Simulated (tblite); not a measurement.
C₃H₉FGaO (charge −1): frequency calculation

C₃H₉FGaO, charge −1, SMILES CC(C)[O][GaH2-][F], computed with GFN2-xTB harmonic vibrations, gas phase (tblite 0.8.0).

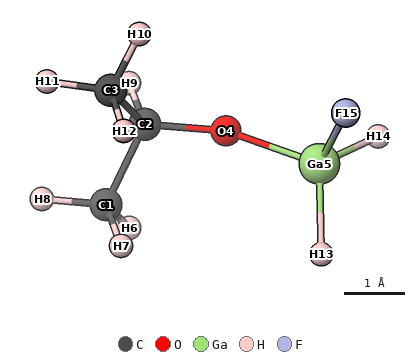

The structure as given in the input (ball-and-stick view, seen at a tilt; atoms are numbered from 1 in the order of the input). Sticks mark near contacts. Bond lengths as drawn: C–C 1.53 to 1.54 Å, C–H 1.09 to 1.11 Å, C–O 1.38 Å, F–Ga 1.81 Å, Ga–H 1.55 to 1.57 Å and Ga–O 1.77 Å.

### Summary

| quantity | value |
| --- | --- |
| outcome | converged |
| total energy | −581.4245 eV |
| zero-point energy | 68.1690 kcal/mol |
| hardware | 1 CPU thread, shared host |
| wall time | 0.59 s |
| peak memory | 0.3 GiB |

### Input
```
{"job": {"kind": "ir", "xc": "GFN2-xTB", "basis": "xTB"}, "charge": -1, "multiplicity": 1}
C     -0.872767     0.231435     1.249210
C     -0.459266    -0.553126    -0.004039
C     -1.143445     0.048284    -1.239074
O      0.909110    -0.582771    -0.144395
Ga     2.546423     0.053434    -0.364833
H     -0.405579    -0.213150     2.125540
H     -0.518793     1.256243     1.154455
H     -1.955679     0.228415     1.374417
H     -0.825865    -1.595614     0.111756
H     -0.830840    -0.498828    -2.125465
H     -2.229118     0.001466    -1.145898
H     -0.827786     1.083708    -1.350019
H      2.828852     1.349878     0.469403
H      3.465889    -1.158265    -0.059700
F      2.815727     0.515476    -2.089914
```

The first line tells a small driver script what to run in tblite; the rest is the geometry in Å.

Launched with:
```bash
OMP_NUM_THREADS=1 python <driver script> task.json out
```

### Output
```
mode    cm-1     km/mol
  1      10.9      0.18
  2      44.7      1.45
  3      65.1      1.37
  4     148.8      9.95
  5     186.4      0.01
  6     225.9      0.77
  7     303.2     16.86
  8     395.6     68.73
  9     406.1     71.96
 10     421.4    163.13
 11     422.9     23.47
 12     512.6      1.65
 13     516.4     19.88
 14     635.4    348.65
 15     747.6    325.87
 16     872.3      1.76
 17     925.8      0.33
 18     957.7      0.61
 19    1014.0     46.34
 20    1125.8     18.19
 21    1156.7     13.25
 22    1187.6    202.46
 23    1321.9     24.79
 24    1331.4     32.74
 25    1376.9      2.78
 26    1390.5      3.26
 27    1477.2      0.11
 28    1485.4      1.68
 29    1494.9      2.30
 30    1506.0      0.77
 31    1561.3    787.62
 32    1674.4    203.46
 33    2721.0    185.49
 34    2977.5     22.37
 35    2987.9    165.04
 36    3016.1     12.07
 37    3022.9     78.89
 38    3024.7     42.70
 39    3031.9     34.20
ZPE 285.218  H(298)-E 313.255  G(298)-E 193.277 kJ/mol  S 402.41 J/(mol K)
```

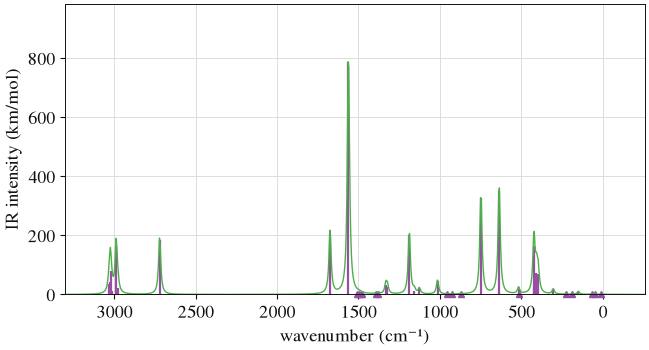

Harmonic infrared spectrum, unscaled: sticks (degenerate modes added up, dark ones marked on the axis) with a Lorentzian envelope of 16 cm⁻¹ full width, scaled to the tallest stick. 39 modes from 11 to 3032 cm⁻¹, none imaginary. The strongest line is at 1561 cm⁻¹ (788 km/mol).

Hardware: one thread of AMD EPYC 7R43. The machine was shared with other jobs.
